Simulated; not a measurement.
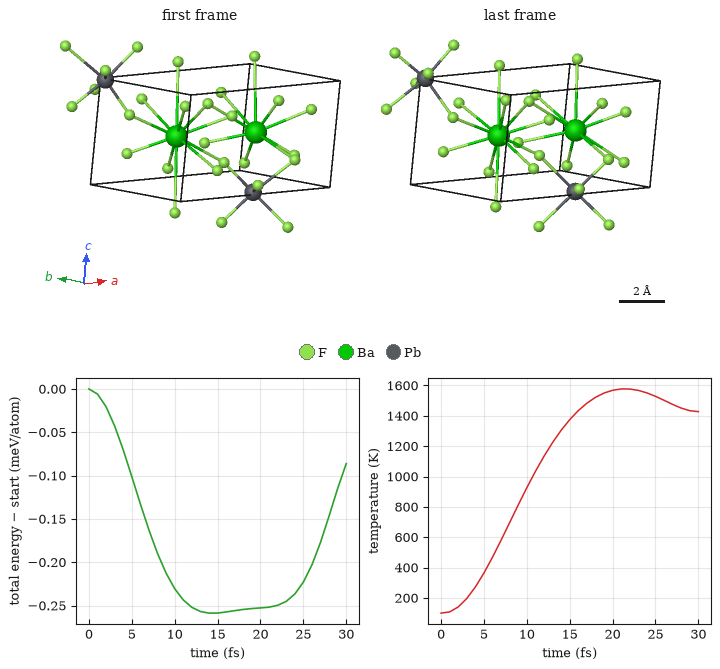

Molecular dynamics of a defect cell of composition Ba2Pb2F11 (15 atoms in the cell), 30 fs long. Style: ball-and-stick. Shown: the simulation cell, from a free direction. Bonds to atoms that aren't drawn are left out.

These are results of DFT, PAW plane waves, PBE, not measurements. Set-up: plane-wave cutoff 420 eV; k-point mesh 2 × 3 × 3; Fermi-Dirac smearing 0.05 eV; constant energy (NVE); velocities drawn for 100 K; time step 1 fs.

Input file:
```yaml
crystal:
  lattice:
    - [10.064749, -0.010287, -0.029909]
    - [-0.603576, 4.921966, 0.008527]
    - [-0.612492, -0.656966, 5.012284]
  atoms:
    - { symbol: F, position: [0.133003, 0.264923, 0.834318] }
    - { symbol: F, position: [0.423222, 0.24937, 0.270249] }
    - { symbol: F, position: [0.883881, 0.232649, 0.279735] }
    - { symbol: F, position: [0.133844, 0.849251, 0.297244] }
    - { symbol: F, position: [0.645321, 0.839742, 0.331572] }
    - { symbol: F, position: [0.349966, 0.738619, 0.147808] }
    - { symbol: F, position: [0.866208, 0.741328, 0.129513] }
    - { symbol: F, position: [0.382285, 0.146266, 0.730552] }
    - { symbol: F, position: [0.898068, 0.119465, 0.726714] }
    - { symbol: F, position: [0.058763, 0.742336, 0.687855] }
    - { symbol: F, position: [0.562824, 0.712473, 0.730484] }
    - { symbol: Ba, position: [0.243171, 0.504062, 0.499253] }
    - { symbol: Ba, position: [0.768641, 0.491956, 0.469059] }
    - { symbol: Pb, position: [0.008845, 0.962019, 0.988389] }
    - { symbol: Pb, position: [0.504811, 0.03431, 0.014788] }
kpoints:
  mp_grid: { grid: [2, 3, 3] }
magnetization:
  spin_polarized: false
scf:
  occupations: { method: fermi_dirac, width: 0.05 }
hamiltonian:
  pseudopotentials: { kind: paw }
  xc: pbe
basis:
  ecutwfc: 420
md:
  timestep: 1.0
  n_steps: 30
  ensemble: nve
  temperature: 100.0
  initial_velocities: maxwell_boltzmann
  seed: 752018
```

Command:
```bash
dft run input.yaml --threads 2 --pin off --max-ram 2560MiB --backend cpu --events-out ev --progress --plain --runs-dir out
```

Question: Check the integration.

Answer: The total energy stays between −0.26 and 0 meV per atom of its start. A straight-line fit has a slope that amounts to −0.13 meV per atom over 30 fs (0.1 % of the mean kinetic energy), and the ripple about it is 0.1 % of the kinetic energy's fluctuation. With a drift under 2 % and a ripple under 7 %, the integration is accurate. The mean temperature in the second half is 1501 K (standard deviation 61 K). It is well above the start because potential energy is released as heat. The potential energy in the second half lies on average 169 meV per atom below the first frame.

Limits of the set-up: the cell has an odd number of electrons but was run without spin polarisation; the k-point mesh is coarse for a cell with partly filled bands; the periodic images lie only 5.0 Å apart, so the values are limited by the cell's size.

Run time: the run behind this (15 atoms in its input) took 2.9 min (wall time) on 2 threads of Intel Xeon 6975P-C (Granite Rapids), with a peak memory of 0.79 GiB. The host was shared with other jobs. The program was a development build.
